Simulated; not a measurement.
## Nudged elastic band of CH4AlCl2F (part 1 of 2)

System: CH4AlCl2F.
Method: RKS PBE-D4/def2-SVP.

It belongs to a series of runs on one base structure; here: band between the two ends. Figures and captions count atoms from 1; the log counts them from 0 in places.

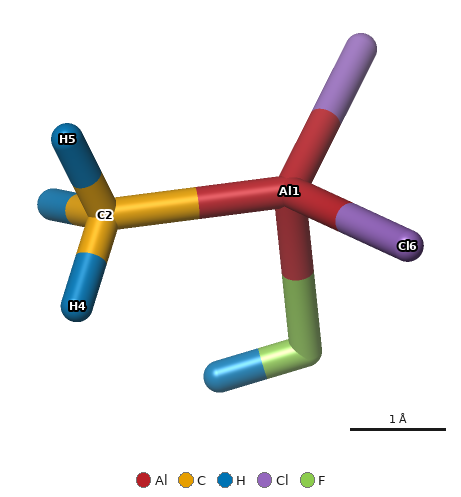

The structure as given in the input (stick view, seen at a tilt; atoms are numbered from 1 in the order of the input). Sticks mark near contacts.

Key numbers:

| quantity | value |
| --- | --- |
| outcome | converged |
| highest image above the start | 0.025 eV |
| highest image above the end | 1.436 eV |
| hardware | 2 threads of Arm Neoverse V2, 24 GiB of memory available, shared host |
| wall time | 5.8 min (CPU time 11 min) |
| peak memory | 0.14 GiB |

Whether the highest image is a saddle point, and of what order, was not checked.

The input:
```yaml
crystal:
  periodic: [false, false, false]
  atoms:
    - { symbol: Al, position_ang: [-0.023874, -0.105461, 0.253573] }
    - { symbol: C, position_ang: [0.002182, 0.176771, 2.193877] }
    - { symbol: H, position_ang: [-0.946361, -0.099331, 2.703224] }
    - { symbol: H, position_ang: [0.847708, -0.323731, 2.714224] }
    - { symbol: H, position_ang: [0.139029, 1.263301, 2.383043] }
    - { symbol: Cl, position_ang: [1.804855, -0.034912, -0.824607] }
    - { symbol: Cl, position_ang: [-1.797587, 0.327821, -0.831675] }
    - { symbol: F, position_ang: [-0.230691, -2.159213, 0.50307] }
    - { symbol: H, position_ang: [-0.225663, -2.204945, 1.450471] }
basis:
  gaussian: { orbitals: def2-SVP }
hamiltonian:
  xc: pbe
  dispersion: d4
neb:
  order_check: false
  images: 9
  f_tol: 0.05
  max_iterations: 60
  final_atoms:
    - { symbol: Al, position_ang: [-0.04764627, -0.59156189, -0.16562614] }
    - { symbol: C, position_ang: [-0.05784221, -0.20095807, 2.37522239] }
    - { symbol: H, position_ang: [-1.02824187, 0.25254403, 2.63899593] }
    - { symbol: H, position_ang: [0.58385434, -0.33264966, 3.26692169] }
    - { symbol: H, position_ang: [0.50981941, 0.48707263, 1.70727879] }
    - { symbol: Cl, position_ang: [1.74429465, 0.36619115, -0.71636233] }
    - { symbol: Cl, position_ang: [-1.89532389, 0.34674434, -0.50508871] }
    - { symbol: F, position_ang: [-0.02427618, -2.26462565, -0.01862205] }
    - { symbol: H, position_ang: [-0.21503999, -1.22245688, 1.96248043] }
  initial_path:
    images:
      - { positions_ang: [[-0.023874, -0.105461, 0.253573], [0.002182, 0.176771, 2.193877], [-0.946361, -0.099331, 2.703224], [0.847708, -0.323731, 2.714224], [0.139029, 1.263301, 2.383043], [1.804855, -0.034912, -0.824607], [-1.797587, 0.327821, -0.831675], [-0.230691, -2.159213, 0.50307], [-0.225663, -2.204945, 1.450471]] }
      - { positions_ang: [[-0.01824982, -0.08687082, 0.20215932], [0.00242851, 0.1436469, 2.21837836], [-0.95701513, -0.13613218, 2.70048854], [0.83078223, -0.3998771, 2.71027404], [0.16050267, 1.21715793, 2.44174892], [1.83103038, -0.03691742, -0.88319154], [-1.82335721, 0.26169203, -0.889209], [-0.23880767, -2.10223491, 0.53104143], [-0.21771597, -2.02016443, 1.51350993]] }
      - { positions_ang: [[-0.01262564, -0.06828064, 0.15074564], [0.00267502, 0.11052281, 2.24287972], [-0.96766926, -0.17293337, 2.69775308], [0.81385645, -0.4760232, 2.70632409], [0.18197635, 1.17101486, 2.50045483], [1.85720577, -0.03892283, -0.94177608], [-1.84912741, 0.19556306, -0.94674299], [-0.24692433, -2.04525682, 0.55901287], [-0.20976894, -1.83538387, 1.57654886]] }
      - { positions_ang: [[-0.00700146, -0.04969046, 0.09933196], [0.00292153, 0.07739871, 2.26738107], [-0.97832339, -0.20973455, 2.69501761], [0.79693068, -0.5521693, 2.70237413], [0.20345002, 1.12487179, 2.55916075], [1.88338115, -0.04092825, -1.00036063], [-1.87489762, 0.1294341, -1.00427699], [-0.255041, -1.98827873, 0.5869843], [-0.20182191, -1.6506033, 1.63958779]] }
      - { positions_ang: [[-0.00137727, -0.03110027, 0.04791827], [0.00316803, 0.04427461, 2.29188243], [-0.98897751, -0.24653574, 2.69228215], [0.7800049, -0.62831541, 2.69842418], [0.22492369, 1.07872872, 2.61786666], [1.90955654, -0.04293367, -1.05894517], [-1.90066783, 0.06330513, -1.06181099], [-0.26315767, -1.93130063, 0.61495573], [-0.19387488, -1.46582274, 1.70262673]] }
      - { positions_ang: [[0.00424691, -0.01251009, -0.00349541], [0.00341454, 0.01115051, 2.31638379], [-0.99963164, -0.28333692, 2.68954669], [0.76307913, -0.70446151, 2.69447422], [0.24639736, 1.03258564, 2.67657258], [1.93573192, -0.04493908, -1.11752971], [-1.92643803, -0.00282384, -1.11934498], [-0.27127434, -1.87432254, 0.64292717], [-0.18592785, -1.28104217, 1.76566566]] }
      - { positions_ang: [[-0.00613173, -0.12832045, -0.03592155], [-0.00883681, -0.0312712, 2.32815151], [-1.00535369, -0.17616073, 2.67943654], [0.72723417, -0.63009914, 2.80896372], [0.29908177, 0.92348304, 2.48271382], [1.89744447, 0.03728696, -1.03729624], [-1.9202152, 0.0670898, -0.99649373], [-0.22187471, -1.95238317, 0.51061732], [-0.19175028, -1.26932511, 1.80502861]] }
      - { positions_ang: [[-0.01651036, -0.24413081, -0.0683477], [-0.02108816, -0.07369292, 2.33991923], [-1.01107573, -0.06898454, 2.66932639], [0.69138921, -0.55573677, 2.92345321], [0.35176618, 0.81438044, 2.28885506], [1.85915702, 0.11951301, -0.95706276], [-1.91399237, 0.13700343, -0.87364247], [-0.17247507, -2.03044379, 0.37830748], [-0.19757271, -1.25760805, 1.84439156]] }
      - { positions_ang: [[-0.026889, -0.35994117, -0.10077384], [-0.03333951, -0.11611464, 2.35168695], [-1.01679778, 0.03819165, 2.65921623], [0.65554425, -0.4813744, 3.0379427], [0.40445059, 0.70527784, 2.09499631], [1.82086956, 0.20173906, -0.87682929], [-1.90776954, 0.20691707, -0.75079122], [-0.12307544, -2.10850441, 0.24599764], [-0.20339513, -1.24589099, 1.88375452]] }
      - { positions_ang: [[-0.03726763, -0.47575153, -0.13319999], [-0.04559086, -0.15853635, 2.36345467], [-1.02251983, 0.14536784, 2.64910608], [0.6196993, -0.40701203, 3.15243219], [0.457135, 0.59617524, 1.90113755], [1.78258211, 0.2839651, -0.79659581], [-1.90154672, 0.27683071, -0.62793996], [-0.07367581, -2.18656503, 0.11368779], [-0.20921756, -1.23417394, 1.92311747]] }
      - { positions_ang: [[-0.04764627, -0.59156189, -0.16562614], [-0.05784221, -0.20095807, 2.37522239], [-1.02824187, 0.25254403, 2.63899593], [0.58385434, -0.33264966, 3.26692169], [0.50981941, 0.48707263, 1.70727879], [1.74429465, 0.36619115, -0.71636233], [-1.89532389, 0.34674434, -0.50508871], [-0.02427618, -2.26462565, -0.01862205], [-0.21503999, -1.22245688, 1.96248043]] }
```

Run as:
```bash
dft run input.yaml --threads 2 --pin off --max-ram 3072MiB --backend cpu --events-out ev --progress --plain --runs-dir out
```

The program's output:
```
Engine: dft, aarch64-unknown-linux-gnu
Functional definition: PBE
  parameter kappa = 0.804
  parameter beta = 0.06672455060314922
  exchange = pbe_x(kappa = kappa, mu = beta*pi^2/3)
  correlation = pbe_c(beta = beta)
1121 factors; their error is unknown
mean field evaluation 1: about -35426.3521 eV, gradient 6.0e1 eV
mean field evaluation 2: about -35414.3064 eV, gradient 8.3e1 eV
mean field evaluation 4: about -35434.7254 eV, gradient 5.4e0 eV
mean field evaluation 8: about -35434.7947 eV, gradient 1.4e-1 eV
mean field evaluation 16: about -35434.7334 eV, gradient 5.2e-5 eV
mean field -35434.73337744 eV, -1302.2024330958 hartree, gradient 5.2e-5 eV, S^2 0.000000; 0 other end points of the search recorded, 0 dependent functions left out
the calculation of the forces begins
reference -35434.73341403 eV, -1302.2024344405 hartree; 33, 33 occupied and 69, 69 virtual orbitals, 1121 factors
1121 factors; their error is unknown
mean field evaluation 32: about -35436.1431 eV, gradient 1.7e-4 eV
mean field -35436.14307877 eV, -1302.2542386642 hartree, gradient 3.0e-5 eV, S^2 0.000000; 0 other end points of the search recorded, 0 dependent functions left out
[... from here on the field's lines of each further geometry are left out, up to the last ...]
NEB iter   1: max|band force component| = 7.487e0 eV/Å  barrier→ = 1.3923 eV  barrier← = 2.8038 eV  Δτ_max = 0.2000 Å  (290 SCF iters)
NEB iter   2: max|band force component| = 2.626e0 eV/Å  barrier→ = 0.4303 eV  barrier← = 1.8419 eV  Δτ_max = 0.2000 Å  (275 SCF iters)
NEB iter   3: max|band force component| = 2.853e0 eV/Å  barrier→ = 0.1768 eV  barrier← = 1.5884 eV  Δτ_max = 0.1010 Å  (256 SCF iters)
NEB iter   4: max|band force component| = 2.405e0 eV/Å  barrier→ = 0.1274 eV  barrier← = 1.5390 eV  Δτ_max = 0.1014 Å  (245 SCF iters)
NEB iter   5: max|band force component| = 1.084e0 eV/Å  barrier→ = 0.0549 eV  barrier← = 1.4665 eV  Δτ_max = 0.1931 Å  (244 SCF iters)
NEB iter   6: max|band force component| = 4.125e-1 eV/Å  barrier→ = 0.0851 eV  barrier← = 1.4966 eV  CI = image 4  Δτ_max = 0.0680 Å  (263 SCF iters)
NEB iter   7: max|band force component| = 2.504e-1 eV/Å  barrier→ = 0.0660 eV  barrier← = 1.4775 eV  CI = image 4  Δτ_max = 0.1039 Å  (246 SCF iters)
NEB iter   8: max|band force component| = 1.366e-1 eV/Å  barrier→ = 0.0564 eV  barrier← = 1.4679 eV  CI = image 4  Δτ_max = 0.0606 Å  (241 SCF iters)
NEB iter   9: max|band force component| = 1.229e-1 eV/Å  barrier→ = 0.0526 eV  barrier← = 1.4641 eV  CI = image 4  Δτ_max = 0.1162 Å  (245 SCF iters)
NEB iter  10: max|band force component| = 1.934e-1 eV/Å  barrier→ = 0.0464 eV  barrier← = 1.4580 eV  CI = image 4  Δτ_max = 0.0588 Å  (241 SCF iters)
NEB iter  11: max|band force component| = 1.004e-1 eV/Å  barrier→ = 0.0420 eV  barrier← = 1.4536 eV  CI = image 4  Δτ_max = 0.1170 Å  (242 SCF iters)
NEB iter  12: max|band force component| = 1.025e-1 eV/Å  barrier→ = 0.0343 eV  barrier← = 1.4458 eV  CI = image 4  Δτ_max = 0.0589 Å  (238 SCF iters)
NEB iter  13: max|band force component| = 1.084e-1 eV/Å  barrier→ = 0.0313 eV  barrier← = 1.4429 eV  CI = image 4  Δτ_max = 0.0292 Å  (246 SCF iters)
NEB iter  14: max|band force component| = 5.282e-2 eV/Å  barrier→ = 0.0300 eV  barrier← = 1.4416 eV  CI = image 4  Δτ_max = 0.0585 Å  (242 SCF iters)
NEB iter  15: max|band force component| = 4.842e-2 eV/Å  barrier→ = 0.0280 eV  barrier← = 1.4395 eV  CI = image 4  Δτ_max = 0.0585 Å  (242 SCF iters)
NEB iter  16: max|band force component| = 2.833e-1 eV/Å  barrier→ = 0.0265 eV  barrier← = 1.4380 eV  CI = image 4  Δτ_max = 0.1155 Å  (27 SCF iters)
NEB iter  17: max|band force component| = 1.042e-1 eV/Å  barrier→ = 0.0256 eV  barrier← = 1.4372 eV  CI = image 4  Δτ_max = 0.0558 Å  (241 SCF iters)
NEB iter  18: max|band force component| = 4.202e-2 eV/Å  barrier→ = 0.0252 eV  barrier← = 1.4367 eV  CI = image 4  Δτ_max = 0.0999 Å  (451 SCF iters)
NEB iter  19: max|band force component| = 4.356e-1 eV/Å  barrier→ = 0.0298 eV  barrier← = 1.4413 eV  CI = image 4  Δτ_max = 0.0503 Å  (26 SCF iters)
NEB iter  20: max|band force component| = 4.417e-1 eV/Å  barrier→ = 0.0249 eV  barrier← = 1.4364 eV  CI = image 4  Δτ_max = 0.0990 Å  (242 SCF iters)
NEB iter  21: max|band force component| = 1.816e-1 eV/Å  barrier→ = 0.0247 eV  barrier← = 1.4362 eV  CI = image 4  Δτ_max = 0.1936 Å  (246 SCF iters)
NEB iter  22: max|band force component| = 1.961e-1 eV/Å  barrier→ = 0.0246 eV  barrier← = 1.4361 eV  CI = image 4  Δτ_max = 0.0971 Å  (237 SCF iters)
NEB iter  23: max|band force component| = 1.449e-1 eV/Å  barrier→ = 0.0246 eV  barrier← = 1.4361 eV  CI = image 4  Δτ_max = 0.0711 Å  (225 SCF iters)
the calculation of the forces begins
reference -35436.13580816 eV, -1302.2539714742 hartree; 33, 33 occupied and 69, 69 virtual orbitals, 1121 factors
1121 factors; their error is unknown
mean field -35434.70590903 eV, -1302.2014236505 hartree, gradient 1.4e-5 eV, S^2 0.000000; 1 other end points of the search recorded, 0 dependent functions left out
the calculation of the forces begins
reference -35434.70594641 eV, -1302.2014250243 hartree; 33, 33 occupied and 69, 69 virtual orbitals, 1121 factors
NEB iter  24: max|band force component| = 4.844e-2 eV/Å  barrier→ = 0.0246 eV  barrier← = 1.4361 eV  CI = image 4  Δτ_max = 0.0000 Å  (462 SCF iters)
```
